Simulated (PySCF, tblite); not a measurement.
# CHNO: changes of charge

Wanted: changes of charge for CHNO (`N#CO`).

Computed with tblite 0.8.0 and PySCF 2.14.0 and routines of our own; the level stands in each step. Atoms count from 0.

### Step 1. The starting structure

4 atoms, charge 0, multiplicity 1; geometry from: start built from the parent or by distance geometry.

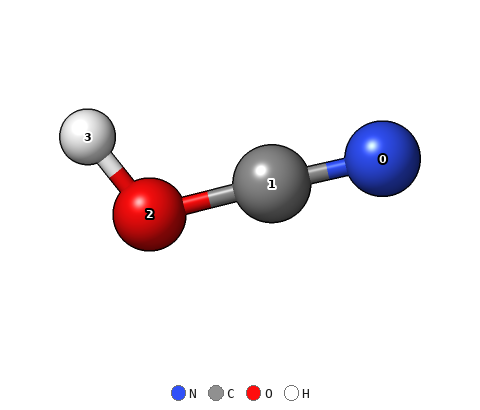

The starting geometry (nitrogen blue, carbon grey, oxygen red, hydrogen white).

### Step 2. Optimising the geometry with GFN2-xTB

Job settings and geometry (Å):

```
{"job": {"kind": "relax", "xc": "GFN2-xTB", "basis": "xTB"}, "charge": 0, "multiplicity": 1}
N      1.651900    -0.291700     0.003000
C      0.483400    -0.039500    -0.012800
O     -0.819700     0.223300     0.009500
H     -1.295200     0.117500    -0.917000
```

On the command line:

```sh
> OMP_NUM_THREADS=1 python redox_run.py task.json out
```

One launch serves the whole session: the jobs run in the order shown.

Output:

```text
step      E/eV     max force
  0    -260.71352    6.025
  1    -260.46627   15.961
  2    -261.05758    1.788
  3    -261.07474    0.566
  4    -261.08263    0.466
  5    -261.08566    0.427
  6    -261.08705    0.122
  7    -261.08725    0.067
  8    -261.08759    0.150
  9    -261.08793    0.186
 10    -261.08815    0.112
 11    -261.08820    0.024
 12    -261.08821    0.008
```

Along the way: (the energy doesn't fall at every step)

| step | energy from step 0 (eV) | largest force (eV/Å) |
| --- | --- | --- |
| 0 | 0.0000 | 6.0246 |
| 1 | 0.2473 | 15.9614 |
| 2 | -0.3441 | 1.7880 |
| 3 | -0.3612 | 0.5661 |
| 4 | -0.3691 | 0.4657 |
| 5 | -0.3721 | 0.4272 |
| 6 | -0.3735 | 0.1215 |
| 7 | -0.3737 | 0.0668 |
| 8 | -0.3741 | 0.1499 |
| 9 | -0.3744 | 0.1860 |
| 10 | -0.3746 | 0.1122 |
| 11 | -0.3747 | 0.0236 |
| 12 | -0.3747 | 0.0083 |

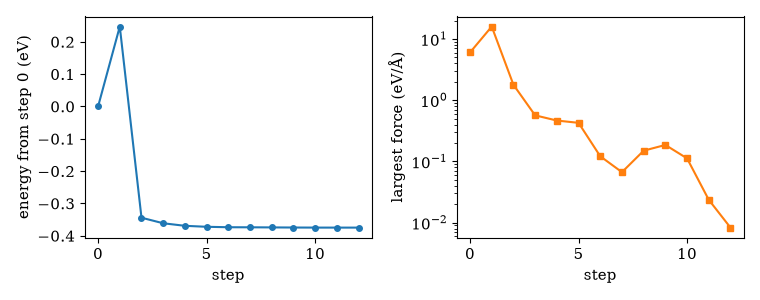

Energy and largest force along the relaxation.

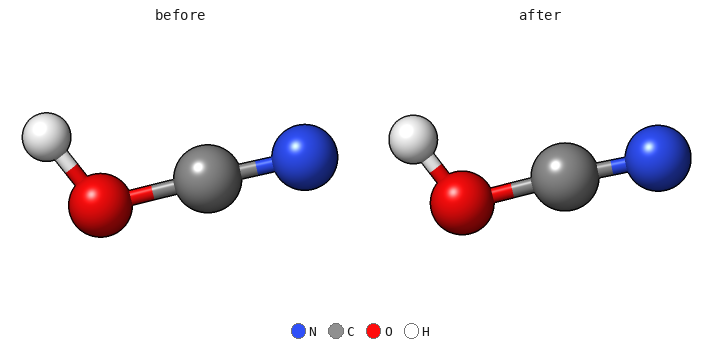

Before and after, at one scale.

Close pairs (by a distance rule), those that changed most:

| bond | before (Å) | after (Å) | change (Å) |
| --- | --- | --- | --- |
| O2–H3 | 1.047 | 0.965 | -0.082 |
| N0–C1 | 1.196 | 1.142 | -0.054 |
| C1–O2 | 1.330 | 1.276 | -0.053 |

The end geometry stands in the next job.

### Step 3. Vibrational analysis with GFN2-xTB

Job settings and geometry (Å):

```
{"job": {"kind": "ir", "xc": "GFN2-xTB", "basis": "xTB"}, "charge": 0, "multiplicity": 1}
N      1.576072    -0.272088    -0.002607
C      0.456762    -0.048402    -0.034957
O     -0.791523     0.216786    -0.011029
H     -1.220842     0.113250    -0.868754
```

Output:

```text
mode    cm-1     km/mol
  1     449.9     30.02
  2     485.0     29.49
  3    1071.2    186.74
  4    1141.2    117.06
  5    2473.4    431.09
  6    3483.6     57.05
ZPE 54.455  H(298)-E 65.811  G(298)-E -6.221 kJ/mol  S 241.60 J/(mol K)
```

The strongest bands and the atoms that carry them (share of the mass-weighted mode):

| cm⁻¹ | km/mol | atoms |
| --- | --- | --- |
| 450 | 30.0 | C1 64 %, N0 18 %, H3 12 % |
| 485 | 29.5 | C1 72 %, N0 17 %, O2 10 % |
| 1071 | 186.7 | H3 81 %, O2 10 % |
| 1141 | 117.1 | O2 58 %, N0 32 % |
| 2473 | 431.1 | C1 63 %, N0 35 % |
| 3484 | 57.0 | H3 94 % |

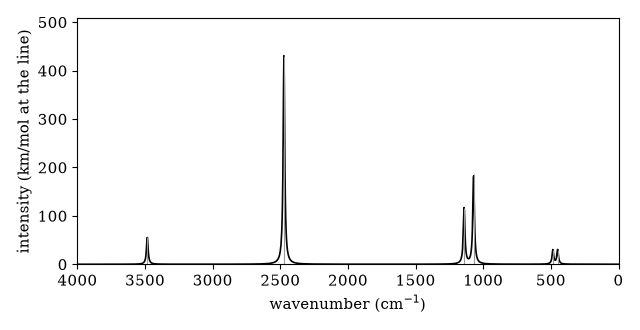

The infrared spectrum from these modes, unscaled. Lines are broadened to a width of 14 cm⁻¹ (Lorentzian).

### Step 4. Geometry optimisation at PBE0-D3(BJ)/ma-def2-SVP

Job settings and geometry (Å):

```
{"job": {"xc": "PBE0", "basis": "ma-def2-SVP", "d3": "d3bj", "grid": 1, "kind": "geom"}, "charge": 0, "multiplicity": 1}
N      1.576072    -0.272088    -0.002607
C      0.456762    -0.048402    -0.034957
O     -0.791523     0.216786    -0.011029
H     -1.220842     0.113250    -0.868754
```

Output:

```text
step   0  E = -168.33192832  max force = 0.044823
step   1  E = -168.33289774  max force = 0.001020
step   2  E = -168.33290000  max force = 0.000141
optimisation converged
```

Wall time 1.6 s (1 thread of Arm Neoverse V2, shared host).

The steps of the relaxation:

| step | energy from step 0 (eV) | largest force component (eV/Å) |
| --- | --- | --- |
| 0 | 0.0000 | 2.3049 |
| 1 | -0.0264 | 0.0525 |
| 2 | -0.0264 | 0.0073 |

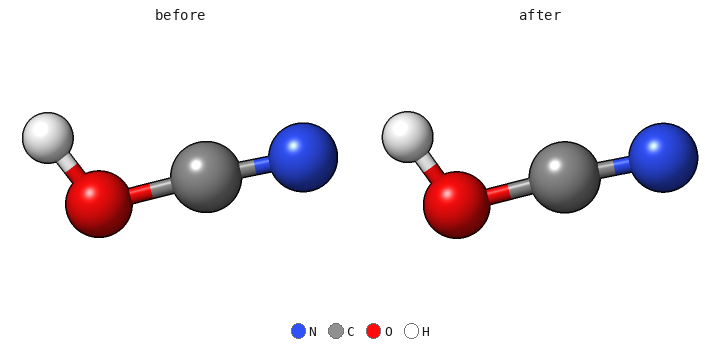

Before and after, at one scale.

Close pairs (by a distance rule), those that changed most:

| bond | before (Å) | after (Å) | change (Å) |
| --- | --- | --- | --- |
| N0–C1 | 1.142 | 1.160 | +0.018 |
| C1–O2 | 1.276 | 1.288 | +0.011 |
| O2–H3 | 0.965 | 0.968 | +0.003 |

The final coordinates are the input of the step that follows.

| at the end point | value |
| --- | --- |
| point group (found at 0.08 Å tolerance) | Cs |
| rotational constants (GHz, main isotopes) | 682.5, 10.686, 10.522 |
| dipole moment (D) | 4.04 |

### Step 5. Harmonic vibrations (CHNO): PBE0-D3(BJ)/ma-def2-SVP

Job settings and geometry (Å):

```
{"job": {"xc": "PBE0", "basis": "ma-def2-SVP", "d3": "d3bj", "grid": 2, "kind": "hessian"}, "charge": 0, "multiplicity": 1}
N      1.588753    -0.272393     0.001938
C      0.451407    -0.048060    -0.033994
O     -0.808782     0.214317    -0.004483
H     -1.208150     0.115587    -0.880743
```

Output:

```text
coarse grid: 3856 points
cycle   1  E = -168.2294847277  dE =  4.914e-01  |g| = 5.894e-01  |ddm| = 2.450e+00
cycle   2  E = -168.0155322106  dE =  2.140e-01  |g| = 1.146e+00  |ddm| = 1.555e+00
cycle   3  E = -168.2993698171  dE = -2.838e-01  |g| = 2.019e-01  |ddm| = 1.024e+00
cycle   4  E = -168.3068534134  dE = -7.484e-03  |g| = 5.382e-02  |ddm| = 1.752e-01
cycle   5  E = -168.3074255222  dE = -5.721e-04  |g| = 7.166e-03  |ddm| = 4.519e-02
cycle   6  E = -168.3074369267  dE = -1.140e-05  |g| = 1.690e-03  |ddm| = 8.293e-03
cycle   7  E = -168.3074375748  dE = -6.481e-07  |g| = 2.802e-04  |ddm| = 1.889e-03
final grid: 38784 points
cycle   8  E = -168.3329095955  dE = -5.626e-06  |g| = 5.177e-03  |ddm| = 1.657e-02
cycle   9  E = -168.3328974278  dE =  1.217e-05  |g| = 9.264e-03  |ddm| = 1.048e-02
cycle  10  E = -168.3329142311  dE = -1.680e-05  |g| = 1.763e-03  |ddm| = 7.356e-03
cycle  11  E = -168.3329148957  dE = -6.646e-07  |g| = 1.893e-04  |ddm| = 1.437e-03
cycle  12  E = -168.3329149025  dE = -6.840e-09  |g| = 4.272e-05  |ddm| = 1.801e-04
cycle  13  E = -168.3329149030  dE = -4.619e-10  |g| = 3.507e-06  |ddm| = 4.622e-05
cycle  14  E = -168.3329149030  dE = -3.297e-12  |g| = 4.995e-07  |ddm| = 5.105e-06
converged SCF energy = -168.3329149030

mode    cm-1
  1     456.4
  2     525.4
  3    1147.7
  4    1199.3
  5    2439.3
  6    3826.9
ZPE 57.390  H(298)-E 68.624  G(298)-E -3.324 kJ/mol  S 241.31 J/(mol K)
```

It took 8 s on 1 thread of Arm Neoverse V2, shared host; peak memory 0.68 GiB.

Zero-point energy 57.39 kJ/mol (xTB gave 54.45).

### Step 6. Single point (CHNO): wB97X-D3(BJ)/ma-def2-TZVP

Geometry: PBE0-D3(BJ)/ma-def2-SVP.

Job settings and geometry (Å):

```
{"job": {"kind": "sp", "xc": "wB97X", "basis": "ma-def2-TZVP", "d3": "d3bj", "grid": 2}, "charge": 0, "multiplicity": 1}
N      1.588753    -0.272393     0.001938
C      0.451407    -0.048060    -0.033994
O     -0.808782     0.214317    -0.004483
H     -1.208150     0.115587    -0.880743
```

Output:

```text
coarse grid: 3856 points
cycle   1  E = -168.6495984706  dE =  4.944e-01  |g| = 6.644e-01  |ddm| = 1.662e+00
cycle   2  E = -168.5958544894  dE =  5.374e-02  |g| = 8.989e-01  |ddm| = 9.322e-01
cycle   3  E = -168.7494391433  dE = -1.536e-01  |g| = 9.940e-02  |ddm| = 4.889e-01
cycle   4  E = -168.7508075109  dE = -1.368e-03  |g| = 5.275e-02  |ddm| = 6.449e-02
cycle   5  E = -168.7513354779  dE = -5.280e-04  |g| = 8.280e-03  |ddm| = 3.672e-02
cycle   6  E = -168.7513602532  dE = -2.478e-05  |g| = 1.640e-03  |ddm| = 1.275e-02
cycle   7  E = -168.7513623067  dE = -2.053e-06  |g| = 4.439e-04  |ddm| = 4.877e-03
final grid: 38784 points
cycle   8  E = -168.7473191725  dE = -1.895e-05  |g| = 2.438e-03  |ddm| = 2.435e-02
cycle   9  E = -168.7473193775  dE = -2.050e-07  |g| = 2.245e-03  |ddm| = 2.068e-03
cycle  10  E = -168.7473201499  dE = -7.724e-07  |g| = 3.573e-04  |ddm| = 1.028e-03
cycle  11  E = -168.7473201726  dE = -2.265e-08  |g| = 2.511e-04  |ddm| = 3.819e-04
cycle  12  E = -168.7473201866  dE = -1.402e-08  |g| = 4.108e-05  |ddm| = 1.373e-04
cycle  13  E = -168.7473201875  dE = -9.579e-10  |g| = 6.026e-06  |ddm| = 8.535e-05
converged SCF energy = -168.7473201875
```

Wall time 1.1 s (1 thread of Arm Neoverse V2, shared host).

### Step 7. Single point (CHNO+ (doublet)): wB97X-D3(BJ)/ma-def2-TZVP

Geometry: PBE0-D3(BJ)/ma-def2-SVP, that of another charge or spin state.

Job settings and geometry (Å):

```
{"job": {"kind": "sp", "xc": "wB97X", "basis": "ma-def2-TZVP", "d3": "d3bj", "grid": 2}, "charge": 1, "multiplicity": 2}
N      1.588753    -0.272393     0.001938
C      0.451407    -0.048060    -0.033994
O     -0.808782     0.214317    -0.004483
H     -1.208150     0.115587    -0.880743
```

Output:

```text
final grid: 38784 points
cycle   1  E = -168.3061591584  dE = -1.256e-10  |g| = 4.632e-06  |ddm| = 1.169e-05
converged SCF energy = -168.3061591584
```

Run time: 5.5 s. Hardware: 1 thread of Arm Neoverse V2, shared host.

### Step 8. Optimising the geometry with GFN2-xTB

This step treats CHNO+ (doublet), labelled `[N+]#CO` (the label fixes atoms and charge, not where charge and spin sit).

Job settings and geometry (Å):

```
{"job": {"kind": "relax", "xc": "GFN2-xTB", "basis": "xTB"}, "charge": 1, "multiplicity": 2}
N      1.605000    -0.278500    -0.003300
C      0.440700    -0.039400    -0.057000
O     -0.791300     0.206700    -0.001300
H     -1.210600     0.130200    -0.901300
```

Output:

```text
step      E/eV     max force
  0    -244.08536    3.320
  1    -244.20899    1.783
  2    -244.19954    3.605
  3    -244.24310    0.661
  4    -244.25426    0.466
  5    -244.27034    0.584
  6    -244.27576    0.329
  7    -244.27794    0.234
  8    -244.28080    0.370
  9    -244.28352    0.444
 10    -244.28542    0.292
 11    -244.28609    0.059
 12    -244.28613    0.006
```

Relaxation path: (the energy doesn't fall at every step)

| step | energy from step 0 (eV) | largest force (eV/Å) |
| --- | --- | --- |
| 0 | 0.0000 | 3.3199 |
| 1 | -0.1236 | 1.7827 |
| 2 | -0.1142 | 3.6047 |
| 3 | -0.1577 | 0.6612 |
| 4 | -0.1689 | 0.4657 |
| 5 | -0.1850 | 0.5844 |
| 6 | -0.1904 | 0.3288 |
| 7 | -0.1926 | 0.2340 |
| 8 | -0.1954 | 0.3697 |
| 9 | -0.1982 | 0.4439 |
| 10 | -0.2001 | 0.2924 |
| 11 | -0.2007 | 0.0586 |
| 12 | -0.2008 | 0.0061 |

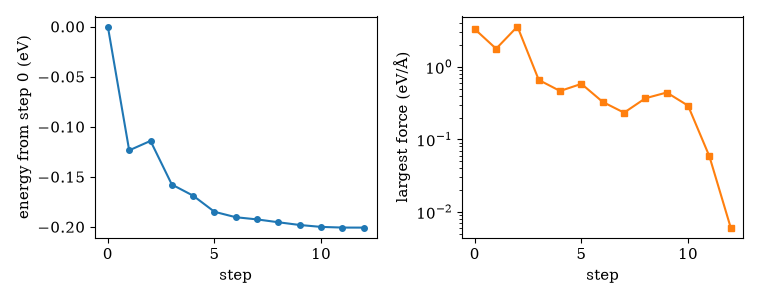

Energy and force, step by step.

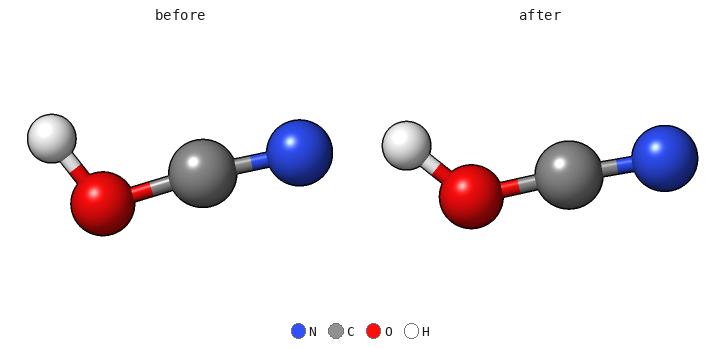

The geometry before (left) and after (right).

Distances of close pairs at the start and the end, largest changes first:

| bond | before (Å) | after (Å) | change (Å) |
| --- | --- | --- | --- |
| C1–O2 | 1.258 | 1.204 | -0.053 |
| N0–C1 | 1.190 | 1.168 | -0.022 |
| O2–H3 | 0.996 | 0.991 | -0.005 |

The end geometry stands in the next job.

### Step 9. Harmonic vibrations with GFN2-xTB

Job settings and geometry (Å):

```
{"job": {"kind": "ir", "xc": "GFN2-xTB", "basis": "xTB"}, "charge": 1, "multiplicity": 2}
N      1.613257    -0.266729     0.043117
C      0.468728    -0.053560    -0.049130
O     -0.712050     0.179862    -0.089876
H     -1.326240     0.159425    -0.867101
```

Output:

```text
mode    cm-1     km/mol
  1     334.7     37.66
  2     388.8     11.51
  3     774.1    462.12
  4    1279.8      8.38
  5    2271.9    481.67
  6    3067.4    591.16
ZPE 48.548  H(298)-E 60.558  G(298)-E -13.846 kJ/mol  S 249.55 J/(mol K)
```

Which atoms move in the most intense modes:

| cm⁻¹ | km/mol | atoms |
| --- | --- | --- |
| 335 | 37.7 | C1 72 %, N0 16 %, O2 11 % |
| 389 | 11.5 | C1 67 %, N0 17 % |
| 774 | 462.1 | H3 83 %, O2 12 % |
| 1280 | 8.4 | O2 53 %, N0 42 % |
| 2272 | 481.7 | C1 69 %, N0 26 % |
| 3067 | 591.2 | H3 94 % |

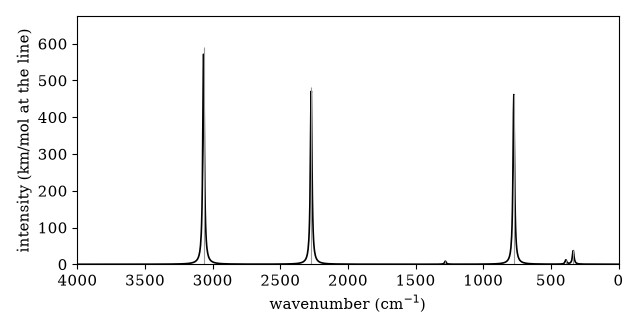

The infrared spectrum from these modes, unscaled. Lines are broadened to a width of 14 cm⁻¹ (Lorentzian).

### Step 10. Geometry optimisation at PBE0-D3(BJ)/ma-def2-SVP

This step treats CHNO+ (doublet), labelled `[N+]#CO` (the label fixes atoms and charge, not where charge and spin sit).

Job settings and geometry (Å):

```
{"job": {"xc": "PBE0", "basis": "ma-def2-SVP", "d3": "d3bj", "grid": 1, "kind": "geom"}, "charge": 1, "multiplicity": 2}
N      1.613257    -0.266729     0.043117
C      0.468728    -0.053560    -0.049130
O     -0.712050     0.179862    -0.089876
H     -1.326240     0.159425    -0.867101
```

Output:

```text
step   0  E = -167.89554295  max force = 0.090671
step   1  E = -167.90072892  max force = 0.010963
step   2  E = -167.90104779  max force = 0.005351
step   3  E = -167.90114141  max force = 0.000310
step   4  E = -167.90114131  max force = 0.000120
optimisation converged
```

It took 4.1 s on 1 thread of Arm Neoverse V2, shared host.

Step by step:

| step | energy from step 0 (eV) | largest force component (eV/Å) |
| --- | --- | --- |
| 0 | 0.0000 | 4.6625 |
| 1 | -0.1411 | 0.5637 |
| 2 | -0.1498 | 0.2752 |
| 3 | -0.1523 | 0.0159 |
| 4 | -0.1523 | 0.0062 |

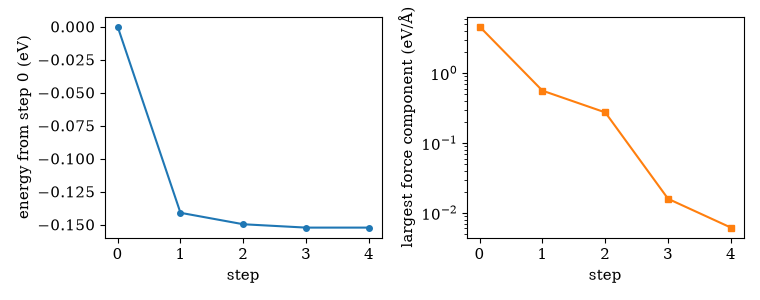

Energy and force, step by step.

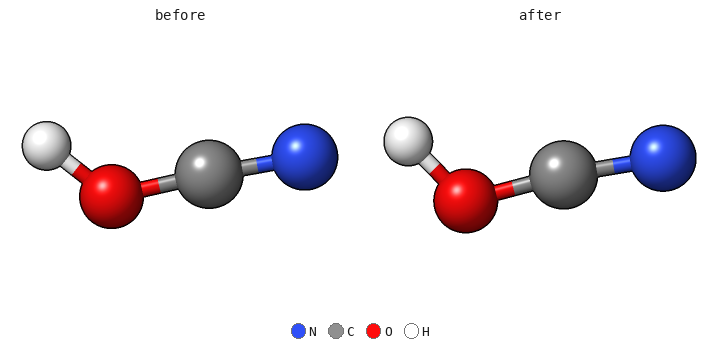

Before and after, at one scale.

Distances of close pairs at the start and the end, largest changes first:

| bond | before (Å) | after (Å) | change (Å) |
| --- | --- | --- | --- |
| N0–C1 | 1.168 | 1.213 | +0.045 |
| C1–O2 | 1.204 | 1.218 | +0.014 |
| O2–H3 | 0.991 | 0.994 | +0.004 |

The end geometry stands in the next job.

| at the end point | value |
| --- | --- |
| point group (found at 0.08 Å tolerance) | Cs |
| rotational constants (GHz, main isotopes) | 757.7, 10.773, 10.622 |
| ⟨S²⟩ | 0.757 |

### Step 11. Harmonic vibrations (CHNO+ (doublet), [N+]#CO): PBE0-D3(BJ)/ma-def2-SVP

Job settings and geometry (Å):

```
{"job": {"xc": "PBE0", "basis": "ma-def2-SVP", "d3": "d3bj", "grid": 2, "kind": "hessian"}, "charge": 1, "multiplicity": 2}
N      1.625334    -0.266578     0.051608
C      0.436538    -0.051687    -0.057179
O     -0.758888     0.183272    -0.053926
H     -1.263617     0.128933    -0.908979
```

Output:

```text
coarse grid: 3856 points
cycle   1  E = -167.8099309668  dE =  9.160e-01  |g| = 3.489e-01  |ddm| = 1.745e+00
cycle   2  E = -167.7766528797  dE =  3.328e-02  |g| = 4.899e-01  |ddm| = 7.913e-01
cycle   3  E = -167.8726283886  dE = -9.598e-02  |g| = 8.908e-02  |ddm| = 4.479e-01
cycle   4  E = -167.8755144940  dE = -2.886e-03  |g| = 2.874e-02  |ddm| = 8.895e-02
cycle   5  E = -167.8757460201  dE = -2.315e-04  |g| = 2.339e-02  |ddm| = 4.281e-02
cycle   6  E = -167.8759892548  dE = -2.432e-04  |g| = 2.916e-03  |ddm| = 1.617e-02
cycle   7  E = -167.8760051752  dE = -1.592e-05  |g| = 1.349e-03  |ddm| = 6.482e-03
cycle   8  E = -167.8760108375  dE = -5.662e-06  |g| = 5.959e-04  |ddm| = 4.453e-03
final grid: 38784 points
cycle   9  E = -167.9011295563  dE = -4.046e-06  |g| = 4.385e-03  |ddm| = 1.053e-02
cycle  10  E = -167.9011057480  dE =  2.381e-05  |g| = 8.820e-03  |ddm| = 9.128e-03
cycle  11  E = -167.9011376287  dE = -3.188e-05  |g| = 7.181e-04  |ddm| = 6.328e-03
cycle  12  E = -167.9011378995  dE = -2.707e-07  |g| = 2.608e-04  |ddm| = 7.549e-04
cycle  13  E = -167.9011380260  dE = -1.265e-07  |g| = 1.351e-04  |ddm| = 5.501e-04
cycle  14  E = -167.9011380916  dE = -6.563e-08  |g| = 4.860e-05  |ddm| = 5.898e-04
cycle  15  E = -167.9011380978  dE = -6.225e-09  |g| = 8.596e-06  |ddm| = 2.147e-04
cycle  16  E = -167.9011380979  dE = -1.305e-10  |g| = 2.902e-06  |ddm| = 2.506e-05
cycle  17  E = -167.9011380980  dE = -1.842e-11  |g| = 1.171e-06  |ddm| = 8.701e-06
converged SCF energy = -167.9011380980

mode    cm-1
  1     413.4
  2     443.4
  3    1031.9
  4    1254.6
  5    2223.4
  6    3486.5
ZPE 52.954  H(298)-E 64.477  G(298)-E -9.512 kJ/mol  S 248.16 J/(mol K)
```

Wall time 15 s (1 thread of Arm Neoverse V2, shared host); peak memory 0.77 GiB.

Zero-point energy 52.95 kJ/mol (xTB gave 48.55).

### Step 12. Single point (CHNO): wB97X-D3(BJ)/ma-def2-TZVP

Geometry: PBE0-D3(BJ)/ma-def2-SVP, that of another charge or spin state.

Job settings and geometry (Å):

```
{"job": {"kind": "sp", "xc": "wB97X", "basis": "ma-def2-TZVP", "d3": "d3bj", "grid": 2}, "charge": 0, "multiplicity": 1}
N      1.625334    -0.266578     0.051608
C      0.436538    -0.051687    -0.057179
O     -0.758888     0.183272    -0.053926
H     -1.263617     0.128933    -0.908979
```

Output:

```text
coarse grid: 3856 points
cycle   1  E = -168.6275213149  dE =  5.195e-01  |g| = 6.724e-01  |ddm| = 1.655e+00
cycle   2  E = -168.5414000481  dE =  8.612e-02  |g| = 9.862e-01  |ddm| = 9.905e-01
cycle   3  E = -168.7339241786  dE = -1.925e-01  |g| = 1.183e-01  |ddm| = 5.529e-01
cycle   4  E = -168.7358992641  dE = -1.975e-03  |g| = 5.607e-02  |ddm| = 7.210e-02
cycle   5  E = -168.7365024509  dE = -6.032e-04  |g| = 8.488e-03  |ddm| = 4.042e-02
cycle   6  E = -168.7365322869  dE = -2.984e-05  |g| = 2.110e-03  |ddm| = 1.406e-02
cycle   7  E = -168.7365356259  dE = -3.339e-06  |g| = 6.097e-04  |ddm| = 5.671e-03
final grid: 38784 points
cycle   8  E = -168.7321993803  dE = -1.882e-05  |g| = 2.609e-03  |ddm| = 2.895e-02
cycle   9  E = -168.7321991896  dE =  1.907e-07  |g| = 2.810e-03  |ddm| = 2.468e-03
cycle  10  E = -168.7322004640  dE = -1.274e-06  |g| = 5.337e-04  |ddm| = 1.384e-03
cycle  11  E = -168.7322005170  dE = -5.304e-08  |g| = 2.848e-04  |ddm| = 4.359e-04
cycle  12  E = -168.7322005366  dE = -1.953e-08  |g| = 3.900e-05  |ddm| = 1.724e-04
cycle  13  E = -168.7322005383  dE = -1.704e-09  |g| = 1.169e-05  |ddm| = 9.508e-05
converged SCF energy = -168.7322005383
```

Run time: 1.1 s. Hardware: 1 thread of Arm Neoverse V2, shared host.

(Continued in part 2 of 4.)
